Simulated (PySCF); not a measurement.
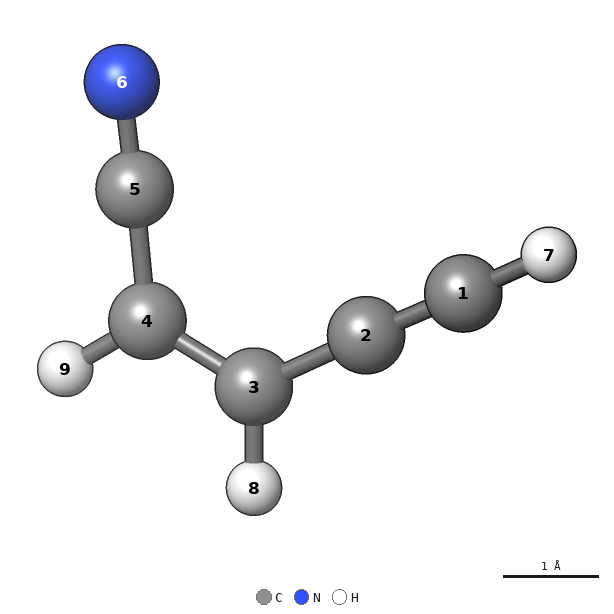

The atoms are numbered. The geometry was computed by an optimisation with PBE0-D3(BJ)/def2-SVP. No frequency run is at hand to confirm it as a minimum.

Which atoms are bonded, and how long are the bonds?

| bond | length (Å) | order |
| --- | --- | --- |
| C1–C2 | 1.214 | triple |
| C1–H7 | 1.075 | single |
| C2–C3 | 1.416 | single |
| C3–C4 | 1.351 | double |
| C3–H8 | 1.095 | single |
| C4–C5 | 1.423 | single |
| C4–H9 | 1.094 | single |
| C5–N6 | 1.160 | triple |

The PBE0-D3(BJ)/def2-SVP geometry optimisation behind this (9 atoms in its input) took 18 s of wall time on one thread of Intel Xeon 6975P-C, with a peak memory of 0.39 GiB. The host was shared, so the time is rough.
